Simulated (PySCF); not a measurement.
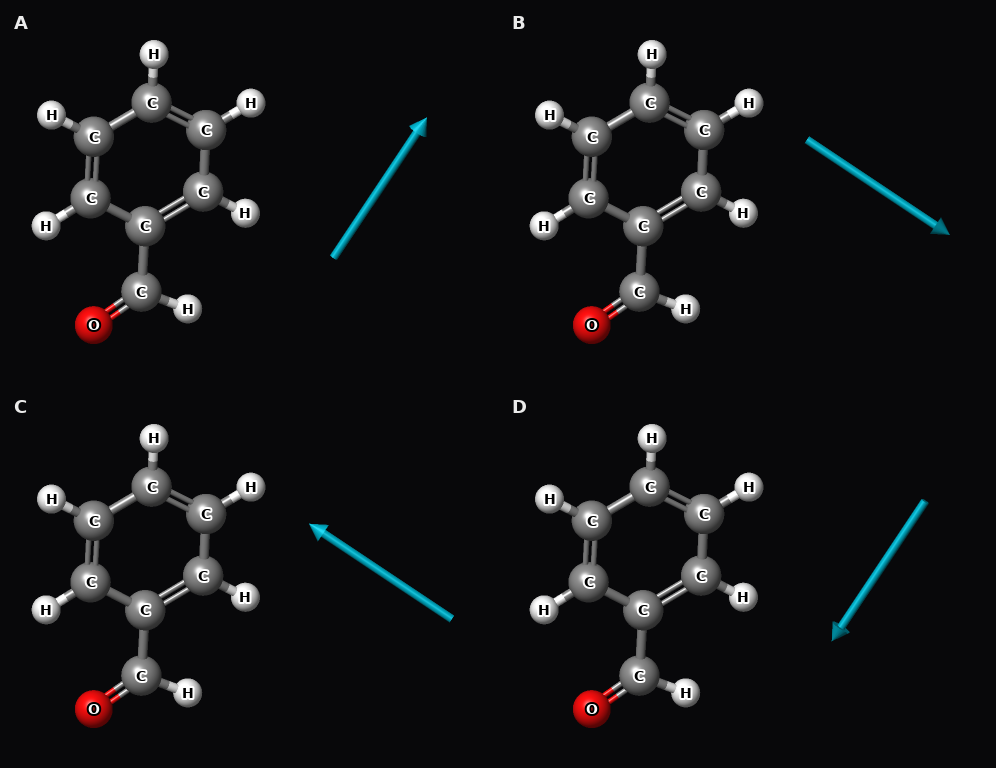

The same molecule four times, each with an arrow. Computed geometry: GFN2-xTB optimisation. No frequency run is at hand to confirm it as a minimum. Properties computed with ωB97X-D/def2-SVPD, gas phase (PySCF 2.14.0).

> Which arrow points along the dipole moment, from the negative to the positive end?

A. The dipole moment is 3.52 D.

Time and hardware: the TDDFT wB97X-D/def2-SVPD run behind this (14 atoms in its input) took 42 s of wall time on one thread (processor not recorded).
